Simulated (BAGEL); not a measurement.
# C4H8S (tetrahydrothiophene): PBE0/6-31G(d) (density fitting with cc-pvqz-jkfit, spherical functions)

Aim: the energy change on altering one bond length of C4H8S (tetrahydrothiophene) at PBE0/6-31G* (density fitting with cc-pvqz-jkfit, spherical functions), from 2 runs. 

The calculation is run with BAGEL 1.2.2.

### 1 The molecule

C4H8S has 13 atoms, charge 0, and is taken as a singlet. SMILES: `C1CCSC1`. The coordinates come from a PBE0-D4/def2-TZVP relaxation. This is one conformer, not always the lowest.

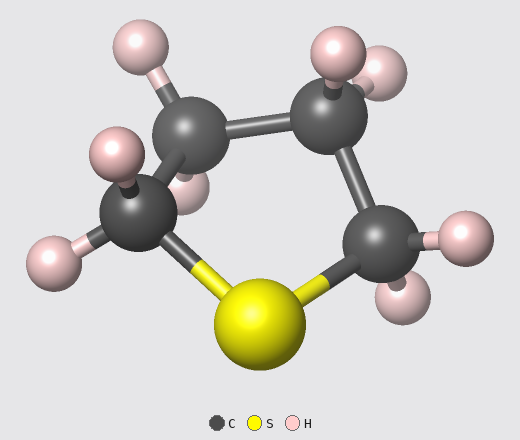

The structure, seen from a chosen angle (carbon dark grey, sulfur yellow, hydrogen pink).

### 2 A single-point energy at PBE0/6-31G(d) (density fitting with cc-pvqz-jkfit, spherical functions)

input.json reads:

```json
{ "bagel" : [

{
  "title" : "molecule",
  "basis" : "6-31gs.json",
  "df_basis" : "cc-pvqz-jkfit",
  "angstrom" : "true",
  "geometry" : [
    { "atom" : "C", "xyz" : [   -0.382510,    0.819340,    0.512500 ] },
    { "atom" : "C", "xyz" : [    0.117980,   -0.573980,    0.858310 ] },
    { "atom" : "C", "xyz" : [    1.070320,   -0.974870,   -0.256820 ] },
    { "atom" : "S", "xyz" : [    0.347160,   -0.320760,   -1.796440 ] },
    { "atom" : "C", "xyz" : [   -0.840130,    0.761430,   -0.936050 ] },
    { "atom" : "H", "xyz" : [   -1.192440,    1.144460,    1.171070 ] },
    { "atom" : "H", "xyz" : [    0.436210,    1.538790,    0.611380 ] },
    { "atom" : "H", "xyz" : [   -0.725900,   -1.270090,    0.889670 ] },
    { "atom" : "H", "xyz" : [    0.612810,   -0.607020,    1.832710 ] },
    { "atom" : "H", "xyz" : [    2.059810,   -0.536820,   -0.108390 ] },
    { "atom" : "H", "xyz" : [    1.181200,   -2.055990,   -0.345530 ] },
    { "atom" : "H", "xyz" : [   -0.842330,    1.741010,   -1.415000 ] },
    { "atom" : "H", "xyz" : [   -1.842190,    0.334490,   -1.017400 ] }
  ]
},
{ "title" : "ks", "xc_func" : "pbe0" },
{ "title" : "print", "file" : "orbitals.molden", "orbitals" : "true" }

]}
```

The basis set 6-31G* is read from a file made from the Basis Set Exchange's data (not shown).

Run with:

```bash
BAGEL_NUM_THREADS=1 BAGEL input.json > input.out
```

Output:

```text
* using 1 threads per process

  ===============================================================
  ===============================================================

  *** Geometry ***

  { "atom" : "C", "xyz" : [     -0.722839,      1.548328,      0.968485 ] },
  { "atom" : "C", "xyz" : [      0.222950,     -1.084665,      1.621971 ] },
  { "atom" : "C", "xyz" : [      2.022612,     -1.842237,     -0.485319 ] },
  { "atom" : "S", "xyz" : [      0.656037,     -0.606149,     -3.394780 ] },
  { "atom" : "C", "xyz" : [     -1.587616,      1.438894,     -1.768878 ] },
  { "atom" : "H", "xyz" : [     -2.253385,      2.162716,      2.213002 ] },
  { "atom" : "H", "xyz" : [      0.824317,      2.907892,      1.155341 ] },
  { "atom" : "H", "xyz" : [     -1.371752,     -2.400122,      1.681233 ] },
  { "atom" : "H", "xyz" : [      1.158043,     -1.147102,      3.463320 ] },
  { "atom" : "H", "xyz" : [      3.892477,     -1.014443,     -0.204827 ] },
  { "atom" : "H", "xyz" : [      2.232144,     -3.885258,     -0.652957 ] },
  { "atom" : "H", "xyz" : [     -1.591773,      3.290032,     -2.673962 ] },
  { "atom" : "H", "xyz" : [     -3.481235,      0.632094,     -1.922607 ] },

  Number of auxiliary basis functions:      980

  Since a DF basis is specified, we compute 2- and 3-index integrals:
    o Being stored without compression. Storage requirement is 0.064 GB

  Number of basis functions:       90
  Number of electrons      :       48

    * METHOD: MOLECULE                             1.78

  *** Kohn-Sham DFT ***

    * Removing 28695 points whose weight is below 1.00e-10
    * Grid points: 165083

  === Nuclear Repulsion ===
   236.5031905783

       - DIIS with orbital gradients will be used.

  === KS iteration (pbe0 / 6-31gs.json) ===
      0       -495.32213910          0.16584248           0.93
      1       -402.05958804          0.21864393           0.88
      2       -473.67723241          0.15094285           0.88
      3       -535.47534591          0.13350635           0.88
      4       -549.91539731          0.05820686           0.89
      5       -554.73954712          0.02402058           0.88
      6       -555.04486709          0.00735979           0.90
      7       -555.07593295          0.00397809           0.88
      8       -555.08493961          0.00105437           0.87
      9       -555.08577573          0.00020962           0.88
     10       -555.08579691          0.00011339           0.89
     11       -555.08580395          0.00004464           0.88
     12       -555.08580511          0.00000743           0.89
     13       -555.08580514          0.00000237           0.88
     14       -555.08580514          0.00000134           0.89
     15       -555.08580514          0.00000035           0.88
     16       -555.08580514          0.00000007           0.89
     17       -555.08580514          0.00000004           0.89
     18       -555.08580514          0.00000001           0.88
     19       -555.08580514          0.00000000           0.88
    * SCF iteration converged.

    * Permanent dipole moment:
           (    0.164660,    -0.151972,    -0.851622) a.u.

    * METHOD: KS                                  19.45

    * METHOD: PRINT                                0.02

  ===============================================================
```

It took 22 s on 1 thread of Intel Xeon Platinum 8259CL at 2.50GHz (Skylake/Cascade Lake), shared host; peak memory 0.71 GiB.

### 3 The distorted shape

input.json reads:

```json
{ "bagel" : [

{
  "title" : "molecule",
  "basis" : "6-31gs.json",
  "df_basis" : "cc-pvqz-jkfit",
  "angstrom" : true,
  "geometry" : [
    { "atom" : "C", "xyz" : [   -1.569853,    0.293700,    0.334391 ] },
    { "atom" : "C", "xyz" : [   -1.069363,   -1.099620,    0.680201 ] },
    { "atom" : "C", "xyz" : [   -0.117023,   -1.500510,   -0.434929 ] },
    { "atom" : "S", "xyz" : [   -0.840183,   -0.846400,   -1.974549 ] },
    { "atom" : "C", "xyz" : [   -2.027473,    0.235790,   -1.114159 ] },
    { "atom" : "H", "xyz" : [   -2.379783,    0.618820,    0.992961 ] },
    { "atom" : "H", "xyz" : [   -0.751133,    1.013150,    0.433271 ] },
    { "atom" : "H", "xyz" : [   -1.913243,   -1.795730,    0.711561 ] },
    { "atom" : "H", "xyz" : [   -0.574533,   -1.132660,    1.654601 ] },
    { "atom" : "H", "xyz" : [    2.059810,   -0.536820,   -0.108390 ] },
    { "atom" : "H", "xyz" : [   -0.006143,   -2.581630,   -0.523639 ] },
    { "atom" : "H", "xyz" : [   -2.029673,    1.215370,   -1.593109 ] },
    { "atom" : "H", "xyz" : [   -3.029533,   -0.191150,   -1.195509 ] }
  ]
},
{ "title" : "ks", "xc_func" : "pbe0", "charge" : 0 },
{ "title" : "print", "file" : "orbitals.molden", "orbitals" : true }

]}
```

The basis set 6-31G* is read from a file made from the Basis Set Exchange's data (not shown).

Run with:

```bash
BAGEL_NUM_THREADS=1 BAGEL input.json > input.out
```

Output:

```text
* using 1 threads per process

  ===============================================================
  ===============================================================

  *** Geometry ***

  { "atom" : "C", "xyz" : [     -2.966592,      0.555013,      0.631907 ] },
  { "atom" : "C", "xyz" : [     -2.020803,     -2.077981,      1.285394 ] },
  { "atom" : "C", "xyz" : [     -0.221141,     -2.835553,     -0.821897 ] },
  { "atom" : "S", "xyz" : [     -1.587716,     -1.599464,     -3.731357 ] },
  { "atom" : "C", "xyz" : [     -3.831369,      0.445579,     -2.105455 ] },
  { "atom" : "H", "xyz" : [     -4.497138,      1.169400,      1.876424 ] },
  { "atom" : "H", "xyz" : [     -1.419436,      1.914576,      0.818764 ] },
  { "atom" : "H", "xyz" : [     -3.615505,     -3.393438,      1.344655 ] },
  { "atom" : "H", "xyz" : [     -1.085710,     -2.140417,      3.126743 ] },
  { "atom" : "H", "xyz" : [      3.892477,     -1.014443,     -0.204827 ] },
  { "atom" : "H", "xyz" : [     -0.011609,     -4.878574,     -0.989534 ] },
  { "atom" : "H", "xyz" : [     -3.835526,      2.296716,     -3.010540 ] },
  { "atom" : "H", "xyz" : [     -5.724988,     -0.361221,     -2.259185 ] },

  Number of auxiliary basis functions:      980

  Since a DF basis is specified, we compute 2- and 3-index integrals:
    o Being stored without compression. Storage requirement is 0.064 GB

  Number of basis functions:       90
  Number of electrons      :       48

    * METHOD: MOLECULE                             2.13

  *** Kohn-Sham DFT ***

    * Removing 27543 points whose weight is below 1.00e-10
    * Grid points: 166235

  === Nuclear Repulsion ===
   232.5466606795

       - DIIS with orbital gradients will be used.

  === KS iteration (pbe0 / 6-31gs.json) ===
      0       -494.74415870          0.15759116           1.35
      1       -405.18618653          0.21826995           1.28
      2       -470.29368962          0.14078228           1.06
      3       -525.68736279          0.15720582           1.06
      4       -543.12312005          0.09443368           1.09
      5       -540.75653950          0.11269616           1.07
      6       -547.50084277          0.08376108           1.04
      7       -549.87540966          0.06960867           1.02
      8       -496.93301598          0.21586621           1.07
      9       -551.49853693          0.06253410           1.09
[... 11 lines of this table left out ...]
     21       -554.91941660          0.00000054           0.89
     22       -554.91941660          0.00000006           0.92
     23       -554.91941660          0.00000003           0.89
     24       -554.91941660          0.00000001           0.90
    * SCF iteration converged.

    * Permanent dipole moment:
           (    1.257333,    -0.045707,    -0.463297) a.u.

    * METHOD: KS                                  27.39

    * METHOD: PRINT                                0.02

  ===============================================================
```

Run time: 30 s. Hardware: 1 thread of Intel Xeon Platinum 8259CL at 2.50GHz (Skylake/Cascade Lake), shared host; peak memory 0.71 GiB.

### 4 What came out

At PBE0/6-31G* (density fitting with cc-pvqz-jkfit, spherical functions):

| quantity | value |
| --- | --- |
| first shape: total energy | -555.08581 Eh |
| first shape: dipole moment | 2.24 D |
| first shape: HOMO energy | -5.98 eV |
| first shape: LUMO energy | 1.43 eV |
| first shape: HOMO–LUMO gap | 7.42 eV |
| distorted shape: total energy | -554.91942 Eh |
| distorted shape: dipole moment | 3.41 D |
| distorted shape: HOMO energy | -5.71 eV |
| distorted shape: LUMO energy | -2.25 eV |
| distorted shape: HOMO–LUMO gap | 3.46 eV |
| energy change with the C3–H10 bond stretched from 1.092 to 2.403 Å | 4.528 eV |

In words: One bond (distorted shape) is far stretched, which a spin-restricted single reference describes badly; a broken-symmetry solution may lie lower. With the C3–H10 bond stretched from 1.092 to 2.403 Å the energy rises by 4.53 eV (437 kJ/mol). The first shape isn't relaxed at this level, so the change isn't measured from a minimum. A restricted reference can't describe the breaking bond well at this length.
